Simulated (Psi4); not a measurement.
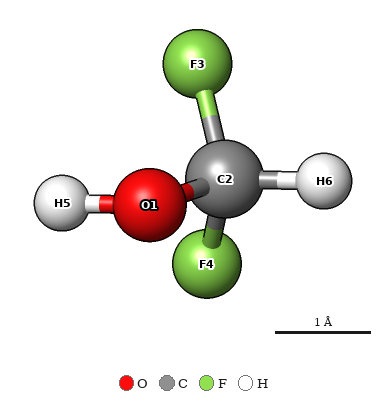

**Figure 1.** The structure as given in the input (ball-and-stick view, seen at a tilt; atoms are numbered from 1 in the order of the input).

## Single-point calculation, with input and output: CH₂F₂O

CH₂F₂O, computed with B2PLYP/6-31G*, RKS (Psi4 1.11).

The geometry comes from this level: PBE0-D4/def2-TZVP.

## Input file (job.py)
```python
import psi4

psi4.set_memory(1600000000)
psi4.set_num_threads(1)
psi4.set_output_file('ch2f2o.out', False)

m = psi4.geometry("""
0 1
O      0.095100     0.985600    -0.438500
C      0.060600    -0.137800     0.302200
F      0.876300    -1.092500    -0.208200
F     -1.179700    -0.684300     0.315100
H     -0.176600     0.772900    -1.340300
H      0.366200     0.092100     1.323500
symmetry c1
""")

psi4.set_options({
    'reference': 'rks',
    'puream': True,
    'scf_type': 'df',
    'num_frozen_docc': 4,
    'dft_radial_points': 99,
    'dft_spherical_points': 590,
})

e, wfn = psi4.energy('b2plyp/6-31G*', return_wfn=True)
print(f'b2plyp/6-31G* energy: {e:.10f} Eh')
```

Launched with:
```bash
python job.py
```

## Log
```
Psi4 1.11 release

   => Loading Basis Set <=

    Name: 6-31G*
    Role: ORBITAL
    Keyword: BASIS

         ---------------------------------------------------------
                                   SCF
                              RKS Reference
                        1 Threads,   1525 MiB Core
         ---------------------------------------------------------

  ==> Geometry <==

    Molecular point group: c1
    Full point group: C1

    Geometry (in Angstrom), charge = 0, multiplicity = 1:

       Center              X                  Y                   Z               Mass
    ------------   -----------------  -----------------  -----------------  -----------------
         O            0.143987575917     1.261652521351    -0.418305538683    15.994914619570
         C            0.109487575917     0.138252521351     0.322394461317    12.000000000000
         F            0.925187575917    -0.816447478649    -0.188005538683    18.998403162730
         F           -1.130812424083    -0.408247478649     0.335294461317    18.998403162730
         H           -0.127712424083     1.048952521351    -1.320105538683     1.007825032230
         H            0.415087575917     0.368152521351     1.343694461317     1.007825032230

  Running in c1 symmetry.

  Rotational constants: A =      0.34021  B =      0.33663  C =      0.18898 [cm^-1]
  Rotational constants: A =  10199.30429  B =  10091.84519  C =   5665.38696 [MHz]
  Nuclear repulsion =  134.988354426899463

  Charge       = 0
  Multiplicity = 1
  Electrons    = 34
  Nalpha       = 17
  Nbeta        = 17

  ==> Algorithm <==

  SCF Algorithm Type is DF.
  DIIS enabled.
  MOM disabled.
  Fractional occupation disabled.
  Guess Type is SAD.
  Energy threshold   = 1.00e-06
  Density threshold  = 1.00e-06
  Integral threshold = 1.00e-12

  ==> Primary Basis <==

  Basis Set: 6-31G*
    Blend: 6-31G*
    Number of shells: 28
    Number of basis functions: 60
    Number of Cartesian functions: 64
    Spherical Harmonics?: true
    Max angular momentum: 2

  ==> DFT Potential <==

   => LibXC <=

    Version 7.1.2

   => Composite Functional: B2PLYP <=

    B2PLYP Double Hybrid Exchange-Correlation Functional

    Deriv               =              1
    GGA                 =           TRUE
    Meta                =          FALSE

    Exchange Hybrid     =           TRUE
    MP2 Hybrid          =           TRUE

   => Exchange Functionals <=

    0.4700     XC_GGA_X_B88

   => Exact (HF) Exchange <=

    0.5300               HF

   => Correlation Functionals <=

    0.7300     XC_GGA_C_LYP

   => MP2 Correlation <=

    0.2700       MP2

   => LibXC Density Thresholds  <==

    XC_GGA_C_LYP:  1.00E-14
    XC_GGA_X_B88:  1.00E-15

   => Molecular Quadrature <=

    Radial Scheme          =       TREUTLER
    Pruning Scheme         =           NONE
    Nuclear Scheme         =       TREUTLER

    Blocking Scheme        =         OCTREE
    BS radius alpha        =              1
    Pruning alpha          =              1
    Radial Points          =             99
    Spherical Points       =            590
    Total Points           =         332880
    Total Blocks           =           2478
    Max Points             =            256
    Max Functions          =             59
    Weights Tolerance      =       1.00E-15

   => Loading Basis Set <=

    Name: (6-31G* AUX)
    Role: JKFIT
    Keyword: DF_BASIS_SCF

  ==> Integral Setup <==

  DFHelper Memory: AOs need 0.010 GiB; user supplied 0.596 GiB.
  SCF_SUBTYPE=INCORE selected. In-core MEM_DF algorithm will be used.
  Using in-core AOs.

  ==> MemDFJK: Density-Fitted J/K Matrices <==

    J tasked:                   Yes
    K tasked:                   Yes
    wK tasked:                   No
    Memory [MiB]:               610
    Algorithm:                 Core
    Schwarz Cutoff:           1E-12
    Mask sparsity (%):       0.1667
    Fitting Condition:        1E-10

   => Auxiliary Basis Set <=

  Basis Set: (6-31G* AUX)
    Blend: CC-PVDZ-JKFIT
    Number of shells: 114
    Number of basis functions: 326
    Number of Cartesian functions: 374
    Spherical Harmonics?: true
    Max angular momentum: 3

  Cached 100.0% of DFT collocation blocks in 0.521 [GiB].

  Minimum eigenvalue in the overlap matrix is 9.6297301160E-03.
  Reciprocal condition number of the overlap matrix is 2.3282245017E-03.
    Using symmetric orthogonalization.

  ==> Pre-Iterations <==

  SCF Guess: Superposition of Atomic Densities via on-the-fly atomic UHF (no occupation information).

   -------------------------
    Irrep   Nso     Nmo
   -------------------------
     A         60      60
   -------------------------
    Total      60      60
   -------------------------

  ==> Iterations <==

                           Total Energy        Delta E     RMS |[F,P]|

   @DF-RKS iter SAD:  -313.28661803656962   -3.13287e+02   0.00000e+00
   @DF-RKS iter   1:  -313.63475304743190   -3.48135e-01   8.94864e-03 DIIS/ADIIS
   @DF-RKS iter   2:  -313.64748493898128   -1.27319e-02   8.61021e-03 DIIS/ADIIS
   @DF-RKS iter   3:  -313.73572506277185   -8.82401e-02   4.13947e-04 DIIS/ADIIS
   @DF-RKS iter   4:  -313.73598990603779   -2.64843e-04   1.52066e-04 DIIS/ADIIS
   @DF-RKS iter   5:  -313.73602297786425   -3.30718e-05   5.09204e-05 DIIS
   @DF-RKS iter   6:  -313.73602615111525   -3.17325e-06   1.46003e-05 DIIS
   @DF-RKS iter   7:  -313.73602647631662   -3.25201e-07   2.89963e-06 DIIS
   @DF-RKS iter   8:  -313.73602649436936   -1.80527e-08   3.69660e-07 DIIS
  Energy and wave function converged.

  ==> Post-Iterations <==

   Electrons on quadrature grid:
      Ntotal   =   33.9999998083 ; deviation = -1.917e-07

    Orbital Energies [Eh]
    ---------------------

    Doubly Occupied:

       1A    -25.374298     2A    -25.374266     3A    -19.782141
       4A    -10.840959     5A     -1.434364     6A     -1.362579
       7A     -1.222347     8A     -0.807785     9A     -0.683335
      10A     -0.647853    11A     -0.645858    12A     -0.552680
      13A     -0.524482    14A     -0.491567    15A     -0.473789
      16A     -0.459198    17A     -0.422837

    Virtual:

      18A      0.131855    19A      0.190291    20A      0.250819
      21A      0.279187    22A      0.357745    23A      0.582909
      24A      0.582929    25A      0.648346    26A      0.824289
      27A      0.867416    28A      0.933501    29A      1.012777
      30A      1.042735    31A      1.169728    32A      1.313014
      33A      1.315320    34A      1.321762    35A      1.408668
      36A      1.482690    37A      1.489784    38A      1.497742
      39A      1.531680    40A      1.680365    41A      1.754483
      42A      1.877279    43A      1.886956    44A      1.925743
      45A      1.972841    46A      2.008141    47A      2.046362
      48A      2.090001    49A      2.151654    50A      2.211108
      51A      2.308889    52A      2.368374    53A      2.392839
      54A      2.489051    55A      2.706418    56A      2.798812
      57A      2.849067    58A      3.017708    59A      3.162753
      60A      3.194723

    Final Occupation by Irrep:
              A
    DOCC [    17 ]
    NA   [    17 ]
    NB   [    17 ]

  @DF-RKS Final Energy:  -313.73602649436936

   => Energetics <=

    Nuclear Repulsion Energy =            134.9883544268994626
    One-Electron Energy =                -702.9476146416313895
    Two-Electron Energy =                 271.3375851765699736
    DFT Exchange-Correlation Energy =     -17.1143514562074195
    Empirical Dispersion Energy =           0.0000000000000000
    VV10 Nonlocal Energy =                  0.0000000000000000
    Total Energy =                       -313.7360264943693551

Computation Completed

Properties will be evaluated at   0.000000,   0.000000,   0.000000 [a0]

Properties computed using the SCF density matrix

 Multipole Moments:

 ------------------------------------------------------------------------------------
     Multipole            Electronic (a.u.)      Nuclear  (a.u.)        Total (a.u.)
 ------------------------------------------------------------------------------------

 L = 1.  Multiply by 2.5417464519 to convert [e a0] to [Debye]
 Dipole X            :         -0.4647063            0.4640744           -0.0006319
 Dipole Y            :         -2.2717367            2.4898762            0.2181395
 Dipole Z            :         -0.0535789           -0.1188417           -0.1724206
 Magnitude           :                                                    0.2780541

 ------------------------------------------------------------------------------------

	total time  =          5 seconds =       0.08 minutes

   => Loading Basis Set <=

    Name: (6-31G* AUX)
    Role: RIFIT
    Keyword: DF_BASIS_MP2

	 --------------------------------------------------------
	                          DF-MP2
	      2nd-Order Density-Fitted Moller-Plesset Theory
	              RMP2 Wavefunction,   1 Threads

	 --------------------------------------------------------

   => Auxiliary Basis Set <=

  Basis Set: (6-31G* AUX)
    Blend: CC-PVDZ-RI
    Number of shells: 84
    Number of basis functions: 252
    Number of Cartesian functions: 294
    Spherical Harmonics?: true
    Max angular momentum: 3

	 --------------------------------------------------------
	                 NBF =    60, NAUX =   252
	 --------------------------------------------------------
	   CLASS    FOCC     OCC    AOCC    AVIR     VIR    FVIR
	   PAIRS       4      17      13      43      43       0
	 --------------------------------------------------------

	-----------------------------------------------------------
	 ==================> DF-MP2 Energies <====================
	-----------------------------------------------------------
	 Reference Energy          =    -313.7360264943693551 [Eh]
	 Singles Energy            =      -0.0000000000000000 [Eh]
	 Same-Spin Energy          =      -0.2143093036276383 [Eh]
	 Opposite-Spin Energy      =      -0.5574066565644471 [Eh]
	 Correlation Energy        =      -0.7717159601920854 [Eh]
	 Total Energy              =    -314.5077424545614235 [Eh]
	-----------------------------------------------------------
	 ================> DF-SCS-MP2 Energies <==================
	-----------------------------------------------------------
	 SCS Same-Spin Scale       =       0.3333333333333333 [-]
	 SCS Opposite-Spin Scale   =       1.2000000000000000 [-]
	 SCS Same-Spin Energy      =      -0.0714364345425461 [Eh]
	 SCS Opposite-Spin Energy  =      -0.6688879878773365 [Eh]
	 SCS Correlation Energy    =      -0.7403244224198826 [Eh]
	 SCS Total Energy          =    -314.4763509167892153 [Eh]
	-----------------------------------------------------------

    B2PLYP Energy Summary
    ---------------------
    DFT Reference Energy                  =  -313.7360264943693551
    Scaled MP2 Correlation                =    -0.2083633092518631
    @Final double-hybrid DFT total energy =  -313.9443898036212204

	total time  =          0 seconds =       0.00 minutes
```

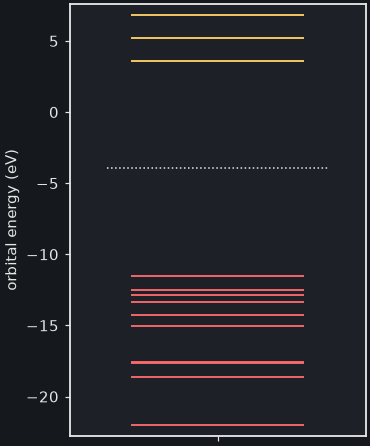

**Figure 2.** Orbital energies near the frontier; the dotted line parts filled from empty levels, and levels within 0.02 eV of each other stand side by side. Highest filled −11.51 eV, lowest empty 3.59 eV, 15.10 eV apart.

## Summary

- outcome: converged
- total energy: −313.944390 hartree
- SCF energy: −313.736026 hartree
- basis functions: 60
- HOMO: −11.51 eV
- LUMO: 3.59 eV
- hardware: 1 thread of Intel Xeon (Sapphire Rapids), 16 GiB of memory available, shared host
- wall time: 6.3 s
- peak memory: 0.76 GiB
